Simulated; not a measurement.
# A defect in a wire: Nb wire along [110], 5 atoms a period, vacancy of one Nb, part 2 of 4

What does the defect do to the conductance?

DFT PBE, plane waves, PAW; relaxation of a wire's period (the session's first sound run).

So far. Step 2 (Relaxing the period): The cell's length comes to 4.160 Å with spin left out.

### 3. The wire at its relaxed period

This step: DFT PBE, plane waves, PAW; channels and complex bands of a perfect wire.

At the relaxed period the Bloch states of the perfect wire are found at each energy: those that move forward count the open channels, and those that decay describe how a disturbance dies away inside the wire itself. An energy step of 0.035 eV is under the 0.039 eV that the program asks for its thermal average at 300 K.

Input file input.yaml:

```yaml
crystal:
  lattice:
    - [10.11, 0.0, 0.0]
    - [0.0, 11.481, 0.0]
    - [0.0, 0.0, 4.1596824824]
  atoms:
    - { symbol: Nb, position: [0.5, 0.500002042, 0.0] }
    - { symbol: Nb, position: [0.346637734, 0.500002042, 0.5] }
    - { symbol: Nb, position: [0.5, 0.326507498, 0.5] }
    - { symbol: Nb, position: [0.5, 0.673496586, 0.5] }
    - { symbol: Nb, position: [0.653362266, 0.500002042, 0.5] }
kpoints:
  mp_grid: { grid: [1, 1, 20] }
scf:
  occupations: { method: fermi_dirac, width: 0.05 }
hamiltonian:
  xc: pbe
output:
  transmission:
    e_range: [-1.26, 1.26]
    de: 0.035
    kmesh: [1, 1]
    reduced_basis: true
    leads: [[0, 0]]
basis:
  ecutwfc: "350 eV"
```

Command:

```bash
> dft run input.yaml --threads 4 --pin off --max-ram 16384MiB --backend cpu --events-out ev --progress --plain --runs-dir out
```

Numbers of over 12 decimals in the logs are rounded to 6 here.

What it wrote:

```text
Warning: basis.ecutwfc = 350 eV is below the records' recommended 420 eV, and the density's cutoff is lower with it unless basis.ecutrho_ratio is high enough to keep the records' density cutoff: compare with a run at a higher cutoff
[...]
Crystal: 5 atoms, lattice volume = 482.826 Å³
Basis set: ecut = 350 eV, 7201 PW (Γ)
Bands: 39, of which v1, the nominal top of the filled ones, is band 33 counted from 1 (32 counted from 0)
Symmetry: 8 space group operations
[...]
k-points: 11 of 20
[...]
SCF iter   1: F=—  HF=-22750.507032 eV  |F-HF|=—  |Δ(HF+E_count)|=         —  Δρ=8.24e-3  dr2=2.78e-1  ethr=1.77e-3  ⟨swp⟩=8.0  Hψ=1896  notcnv=0
[...]
SCF iter   9: F=-22750.505508 eV  HF=-22750.505508 eV  |F-HF|=1.26e-8  |Δ(HF+E_count)|=   3.99e-7  Δρ=2.32e-6  dr2=2.63e-8  ethr=1.54e-10  ⟨swp⟩=6.9  Hψ=1296  notcnv=0
SCF 1 converged in 9 iterations: F = -22750.505508 eV  dr2 = 2.63e-8
[...]
transmission: 5 of 30 steps passed
transmission: 10 of 30 steps passed
[...]
transmission: 30 of 30 steps passed
SCF converged after 9 iterations
Free energy (F): -22750.505508 eV
[...]
Internal energy: -22750.486791 eV  (E = F + TS)
E sigma→0 (E₀):  -22750.496150 eV
Entropy (-TS):   -0.018716 eV (-3.743 meV/atom)
Fermi energy:    0.722206 eV
[...]
--- Band table (eV; the first three rows and the last of 11) ---
  k-point 0: bands = [... 29 lower, -0.3384, -0.0026, 0.2386, 0.3096, 1.0368, 1.0973, 1.6900, 2.0726, ... 2 higher]
  k-point 1: bands = [... 29 lower, -0.3219, -0.0392, 0.1394, 0.3293, 1.0441, 1.2319, 1.7020, 2.0825, ... 2 higher]
  k-point 2: bands = [... 29 lower, -0.2713, -0.1307, -0.0408, 0.3828, 1.0650, 1.5277, 1.7304, 2.1076, ... 2 higher]
  k-point 10: bands = [... 29 lower, 0.0478, 0.4987, 1.1375, 1.2243, 1.2659, 1.3770, 1.5428, 1.8997, ... 2 higher]
--- Transmission ---
  basis      : 857 plane waves across, 5 finite elements along
  points     : 1, standing for a mesh of 1 x 1
  filling    : by the input's occupations and mesh, since the crystals that have channels conduct as metals do. If one of these is a semiconductor, that mesh has misplaced its level
  energies   : 73 from -1.260000 to 1.260000 eV about the Fermi level, 0.035000 eV apart; the leads are filled to 0.000000 eV, and channels, transmission and decay are at 0.000000 eV
  crystal 0  : Nb5, at the sites [0, 0], period 4.1597 Å: whole cells are its period
    offset         : up to 0.0000 Å between an atom of the period and one for which it stands
    filled         : 25.2 meV over the level at which it is neutral
    channels       : 2.000000e0 a spin
    conductance    : 1.3377e14 S/m² at 300 K; may be off by some 0.0 % by where its bands' edges are placed, 0.3 % from the distance to neutral
```

Run time: 95 s. Hardware: 4 threads of Arm Neoverse V1, shared host; peak memory 1.4 GiB; 5.6 min of CPU time.

Reading the cycles: dr2 is the Hartree energy of the density residual (eV), the measure of convergence; HF is the Harris–Foulkes estimate of the energy, which meets the free energy F at convergence.

This step gave:

* energy at zero smearing: -22750.4961 eV
* channels at the energy nearest the Fermi level, one spin: 2
* conductance of the lead as this run defines it: 2.004 G₀
* band gap: 0 eV

Open channels of the lead, one spin against energy, zero at the Fermi level:

| energy (eV) | open channels of the lead, one spin |
| --- | --- |
| -1.2600 | 1 |
| -1.0150 | 3 |
| -0.7350 | 5 |
| -0.4900 | 3 |
| -0.2450 | 3 |
| 0.0000 | 2 |
| 0.2450 | 2 |
| 0.4900 | 3 |
| 0.7350 | 2 |
| 1.0150 | 6 |
| 1.2600 | 3 |

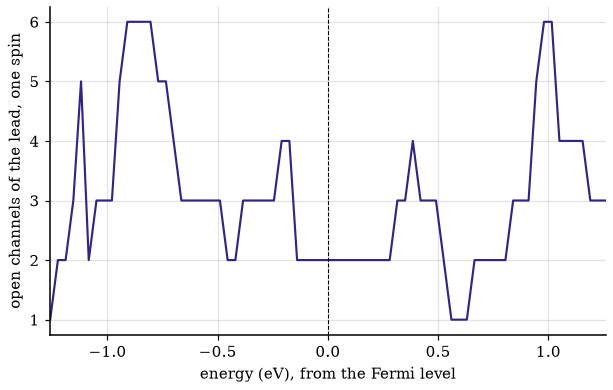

Open channels of the lead, one spin against energy.

The slowest values at each energy, most degenerate partners merged, listed up to 1.5 1/Å. The Im kz of the slowest decaying states by energy, zero at the Fermi level:

| energy (eV) | decay 1 (Å⁻¹) | decay 2 (Å⁻¹) | decay 3 (Å⁻¹) | decay 4 (Å⁻¹) |
| --- | --- | --- | --- | --- |
| -1.015 | 0.0730 | 0.146 | 0.183 | 0.222 |
| -0.490 | 0.131 | 0.143 | 0.170 | 0.187 |
| 0.000 | 0.0925 | 0.207 | 0.238 | 0.245 |
| 0.490 | 0.0813 | 0.111 | 0.216 | 0.246 |
| 1.015 | 0.0972 | 0.264 | 0.328 | 0.356 |

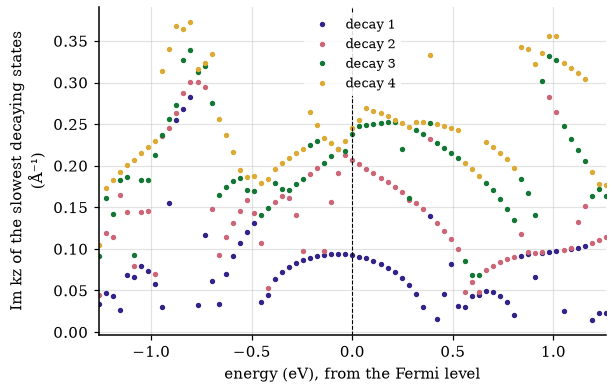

Im kz of the slowest decaying states, plotted against energy.

By hand: the program gives 1.3377 × 10^14 S/m² over the cell's cross-section of 116.07 Å² = 1.161 × 10^-18 m², so one cell conducts 1.553 × 10^-4 S. Divided by G0 = 2e²/h = 7.748 × 10^-5 S this is 2.00 G0, a resistance of 6.44 kΩ.

At the computed energy nearest the Fermi level there are 2 channels a spin, and the thermal average gives 2.00 G₀.

### 4. Relaxing the junction

This step: DFT PBE, plane waves, PAW; relaxation of a junction in a wire, ends held.

System of this step: Nb wire along [110], 5 atoms a period, vacancy of one Nb. The cell holds 34 atoms: 34 Nb. Cell: a = 10.110 Å, b = 11.481 Å, c = 29.118 Å, α = 90.0°, β = 90.0°, γ = 90.0°. Regions: held atoms, 20 atoms (20 Nb); free atoms, 14 atoms (14 Nb). Vacuum lies along a and b. The structure's axis is c.

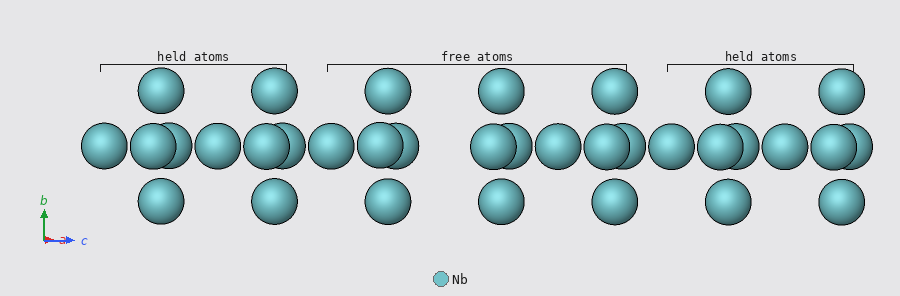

The cell of this step (niobium teal).

14 atoms at the defect are free to relax, while 20 stay where the perfect wire has them, so that the ends still repeat as a lead. The cutoff is set under the files' recommended one to save time.

Input file input.yaml:

```yaml
crystal:
  lattice:
    - [10.11, 0.0, 0.0]
    - [0.0, 11.481, 0.0]
    - [0.0, 0.0, 29.1177773771]
  atoms:
    - { symbol: Nb, position: [0.5, 0.500002042, 0.0] }
    - { symbol: Nb, position: [0.346637734, 0.500002042, 0.071428571] }
    - { symbol: Nb, position: [0.5, 0.326507498, 0.071428571] }
    - { symbol: Nb, position: [0.5, 0.673496586, 0.071428571] }
    - { symbol: Nb, position: [0.653362266, 0.500002042, 0.071428571] }
    - { symbol: Nb, position: [0.5, 0.500002042, 0.142857143] }
    - { symbol: Nb, position: [0.346637734, 0.500002042, 0.214285714] }
    - { symbol: Nb, position: [0.5, 0.326507498, 0.214285714] }
    - { symbol: Nb, position: [0.5, 0.673496586, 0.214285714] }
    - { symbol: Nb, position: [0.653362266, 0.500002042, 0.214285714] }
    - { symbol: Nb, position: [0.5, 0.500002042, 0.285714286] }
    - { symbol: Nb, position: [0.349605093, 0.504357063, 0.357142857], spin: 0.6 }
    - { symbol: Nb, position: [0.5, 0.326507498, 0.357142857] }
    - { symbol: Nb, position: [0.5, 0.673496586, 0.357142857] }
    - { symbol: Nb, position: [0.653362266, 0.500002042, 0.357142857] }
    - { symbol: Nb, position: [0.346637734, 0.500002042, 0.5] }
    - { symbol: Nb, position: [0.5, 0.326507498, 0.5] }
    - { symbol: Nb, position: [0.5, 0.673496586, 0.5] }
    - { symbol: Nb, position: [0.653362266, 0.500002042, 0.5] }
    - { symbol: Nb, position: [0.5, 0.500002042, 0.571428571] }
    - { symbol: Nb, position: [0.346637734, 0.500002042, 0.642857143] }
    - { symbol: Nb, position: [0.5, 0.326507498, 0.642857143] }
    - { symbol: Nb, position: [0.5, 0.673496586, 0.642857143] }
    - { symbol: Nb, position: [0.653362266, 0.500002042, 0.642857143] }
    - { symbol: Nb, position: [0.5, 0.500002042, 0.714285714] }
    - { symbol: Nb, position: [0.346637734, 0.500002042, 0.785714286] }
    - { symbol: Nb, position: [0.5, 0.326507498, 0.785714286] }
    - { symbol: Nb, position: [0.5, 0.673496586, 0.785714286] }
    - { symbol: Nb, position: [0.653362266, 0.500002042, 0.785714286] }
    - { symbol: Nb, position: [0.5, 0.500002042, 0.857142857] }
    - { symbol: Nb, position: [0.346637734, 0.500002042, 0.928571429] }
    - { symbol: Nb, position: [0.5, 0.326507498, 0.928571429] }
    - { symbol: Nb, position: [0.5, 0.673496586, 0.928571429] }
    - { symbol: Nb, position: [0.653362266, 0.500002042, 0.928571429] }
magnetization:
  spin_polarized: true
kpoints:
  mp_grid: { grid: [1, 1, 1] }
scf:
  occupations: { method: fermi_dirac, width: 0.1 }
hamiltonian:
  xc: pbe
relax:
  constraints:
    - { sites: [0, 1, 2, 3, 4, 5, 6, 7, 8, 9, 24, 25, 26, 27, 28, 29, 30, 31, 32, 33] }
  f_tol: 0.06
  max_steps: 35
basis:
  ecutwfc: "350 eV"
```

What it wrote:

```text
Warning: basis.ecutwfc = 350 eV is below the records' recommended 420 eV, and the density's cutoff is lower with it unless basis.ecutrho_ratio is high enough to keep the records' density cutoff: compare with a run at a higher cutoff
Engine: dft, aarch64-unknown-linux-gnu
Pseudopotentials: kind: paw
Pseudopotential: Nb, paw, valence charge 13, recommended cutoff 420 eV (normal), Nb.paw
Functional definition: PBE
  parameter kappa = 0.804
  parameter beta = 0.066725
  exchange = pbe_x(kappa = kappa, mu = beta*pi^2/3)
  correlation = pbe_c(beta = beta)
Crystal: 34 atoms, lattice volume = 3379.785 Å³
Basis set: ecut = 350 eV, 50281 PW (Γ), exchange–correlation on 128×144×360 points (8 copies of the dense FFT grid, shifted against one another)
Bands: 266, of which v1, the nominal top of the filled ones, is band 221 counted from 1 (220 counted from 0)
Symmetry: 1 space group operations
Space group: P1 (ITA 1), of the structure as read, at distance tolerance 1.5e-4 Å
Magnetic group: BNS 1.1 (UNI 1), of the structure as read, at distance tolerance 1.5e-4 Å
k-points: 1
Non-local potential: Nb, projectors of the file, l = 0: 3, l = 1: 2, l = 2: 2, l = 3: 1
PAW form: soft (Blöchl's): semilocal exchange-correlation on the pseudo side does not see the compensation charge
PAW one-centre angular grid: Nb, 590 points (default); XC on 64 Gauss nodes
Initial density: superposition of atomic densities (neutral atoms: chi_scale 0, normalization atom)
Starting moments: Σ|m| = 0.6 μB on 1 of 34 sites
Initial wavefunctions: pseudopotential atomic-orbital guess
Functional: x = pbe(κ = 0.804, μ = 0.219515), c = pbe(β = 0.066725)
SCF iter   1: F=—  HF=-154755.580049 eV  |F-HF|=—  |Δ(HF+E_count)|=         —  Δρ=2.27e-2 (↑2.27e-2 ↓2.27e-2)  dr2=3.40e2  dr2_m=1.91e-2  M=0.291 μB ∫|m|=0.474 μB  β_m=0.30  ethr=3.10e-3  ⟨swp⟩=8.0  Hψ=2188  notcnv=0
Mixer restart at iter 1: flushing history
preconditioner: auto → LDOS  [metal: Δε(μ)=0.049 eV  Ē_g=3.532 eV  σ=0.100 eV  W_gap=0.12  n_scr=410 (ndim 8)  ℏωp=8.3 eV  f_vac=0.585  D(μ)=21.53/eV (n_scr^D=72)]
spin=Collinear: LDOS preconditioning applied to the charge; magnetization (m = ρ↑ − ρ↓) channel mixes plain (no charge-response kernel on spin).
SCF iter   2: F=—  HF=-154706.194480 eV  |F-HF|=—  |Δ(HF+E_count)|=    4.94e1  Δρ=1.17e-2 (↑1.17e-2 ↓1.16e-2)  dr2=4.46e1  dr2_m=1.20e-2  M=0.216 μB ∫|m|=0.442 μB  β_m=0.37  ethr=3.10e-3  ⟨swp⟩=9.5  Hψ=1846  notcnv=0
SCF iter   3: F=—  HF=-154699.723287 eV  |F-HF|=—  |Δ(HF+E_count)|=    6.47e0  Δρ=5.97e-3 (↑5.97e-3 ↓5.92e-3)  dr2=8.33e0  dr2_m=5.46e-3  M=0.186 μB ∫|m|=0.394 μB  β_m=0.52  ethr=3.10e-3  ⟨swp⟩=11.5  Hψ=1991  notcnv=0
[...]
relax step  30: F+E_penalty+E_count = -154704.17490282 eV  Δ(F+E_penalty+E_count) = -6.802e-2 eV  max|allowed force component| = 3.728e-1 eV/Å  Δτ_max = 0.1954 Å  (8 SCF iters, dr2 threshold 5.27e-5 eV, accepted)
relax step  35: F+E_penalty+E_count = -154704.42770881 eV  Δ(F+E_penalty+E_count) = -3.635e-2 eV  max|allowed force component| = 1.845e-1 eV/Å  Δτ_max = 0.2000 Å  (15 SCF iters, accepted)
Step failed. What follows is not a result of the run: it is the report of the last solve that finished, which converged after 15 SCF iterations.
Magnetization: -0.0003 μB (220.9998 up, 221.0002 down)
Absolute magnetization: 0.0007 μB (∫|ρ↑−ρ↓|, with the PAW one-centre terms)
Spin contamination: 0.0000 ħ² per cell (⟨S²⟩ above its minimum at these occupations)
Per-site moments (μB) at R_I (Å): [(2.2183552833518134e-5, 1.070099), (-1.9405808809325424e-6, 1.041238), (1.5926899882261776e-6, 1.041238), (8.013913025053067e-7, 1.041238), (-3.532545805326096e-6, 1.041238), (-4.396367722698489e-6, 1.070099), (6.299593046200389e-6, 1.041238), (-2.152357793370123e-5, 1.041238), (2.190558129895104e-6, 1.041238), (1.656536131507942e-5, 1.041238), (-0.000100329, 1.100287), (-3.15784811 [...]
Free energy (F): -154704.427709 eV
Harris-Foulkes:  -154704.427709 eV  (|F-HF|=1.92e-9)
Internal energy: -154703.313875 eV  (E = F + TS)
E sigma→0 (E₀):  -154703.870792 eV
Entropy (-TS):   -1.113833 eV (-32.760 meV/atom)
Fermi energy:    0.618627 eV
--- Per-component energies (eV) ---
  E_band       = -9932.492108
  E_kinetic    = 13400.167077
  E_local      = -131822.499983  (includes V_loc(G=0)·N_el)
  E_nonlocal   = 4180.701469
  E_hartree    = 57579.567229
  E_xc         = -5902.559553
  E_vxc        = -7150.102986  (∫ρ·V_xc dr)
  E_paw        = -104525.091897  (= ΣΔE_a)
  E_vpaw       = -3699.892726  (= ΣTr[D̂ρ^β])
  E_aug_tail   = 0.000096  (compensation charges beyond the density's cutoff)
  E_ewald      = 12386.401688
  E_smearing   = -1.113833  (= −TS)
  E_closure    = -0.000000  (closes the sum)
  Σ components = -154704.427709   (vs F -154704.427709, Δ=0.00e0)
--- Forces (eV/Å), atoms counted from 1 ---
  atom   1  Nb     0.04994034     0.04130086     0.01848991
  atom   2  Nb     0.00270080    -0.03475227    -0.01833329
  atom   3  Nb     0.01221181    -0.05155109    -0.01173301
  atom   4  Nb    -0.02449584     0.05263063     0.00078908
  atom   5  Nb    -0.02717409     0.00132275    -0.05006677
  atom   6  Nb    -0.09569045    -0.01540427    -0.08539123
  atom   7  Nb     0.73247266    -0.00960369     0.55732147
  atom   8  Nb    -0.02553693     0.27970201     0.04207140
[...]
atom  31  Nb    -0.02248001     0.00294397    -0.04477504
  atom  32  Nb    -0.06099041    -0.07142773    -0.00434656
  atom  33  Nb     0.04678333     0.07322014     0.04369123
  atom  34  Nb    -0.00525273    -0.01839663     0.00367446
  max |Σ_I F_I| component: 5.64e-5 eV/Å
End of that report.
Error: geometry relaxation did not converge after 35 steps: max|allowed force component| = 1.84e-1 eV/Å (threshold 6.0e-2). Raise `relax.max_steps` over both its present limit and 35, loosen `relax.f_tol`, or start from a geometry closer to equilibrium. Where this run's directory can be resumed (`checkpoint.write`), a resume goes on for up to `relax.max_steps` more
```

Run time: 19 min. Hardware: 4 threads; peak memory 3.6 GiB.

The run stopped before the relaxation met all its tests.

The program's message: “Error: geometry relaxation did not converge after 35 steps: max|allowed force component| = 1.84e-1 eV/Å (threshold 6.0e-2). Raise `relax.max_steps` over both its present limit and 35, loosen `relax.f_ …”

(Continued in part 3 of 4.)

[Logs are printed without paths, hosts, clocks, repeated set-up lines and the standing remarks that a program may print on its own settings, such as how far it seeks lower states.]

[Hosts, paths, dates, database ids (printed as entryN), source tags and the programs' standing remarks are cut or masked in the printed files.]
